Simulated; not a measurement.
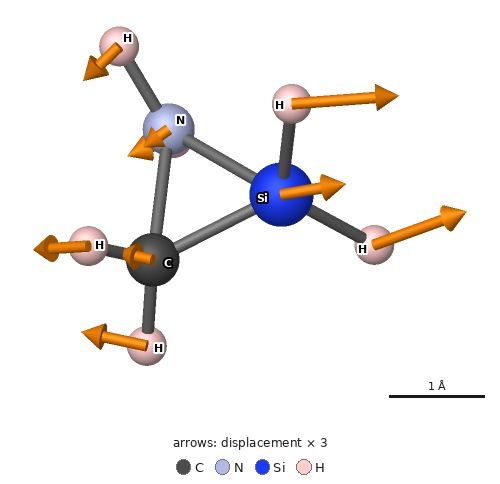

This is a relaxation of CH6NSi (charge +1). The starting structure is drawn; orange arrows show the displacements, magnified 3 times. The two geometries are superimposed by the best rigid fit.

A ball-and-stick model, seen at a tilt.

Computed with RKS PBE-D4/def2-SVP. Settings: force threshold 0.03 eV/Å; at most 250 steps.

Which element moves most?

Hydrogen: up to 0.38 Å, against 0.24 Å for silicon.

What happened in the run?

After 6 geometry steps the energy has fallen by 66.9 kcal/mol. The largest force component goes from 15 to 0.029 eV/Å. The largest moves after the best rigid fit, 0.38 Å, are those of H atoms. Largest moves by element: H 0.38 Å, Si 0.24 Å, C 0.15 Å, N 0.11 Å. Near-neighbour distances that change, for instance: C–Si 1.521 → 1.857 Å, N–Si 1.666 → 1.902 Å, C–N 1.636 → 1.522 Å, H–N 1.074 → 1.032 Å. Among the angles between lasting bonds that change: C–Si–N 61.6° → 47.8°, H–Si–H 133.9° → 122.1°, C–N–Si 54.8° → 64.6°.

The run behind this (9 atoms in its input) took 3.9 s of wall time on 2 threads of AMD EPYC 9R45. Command: `dft run in.yaml --threads 2 --pin off --events-out ev --progress --plain --max-ram 4352MiB`. The host was shared, so the time is rough. The program was a development build.
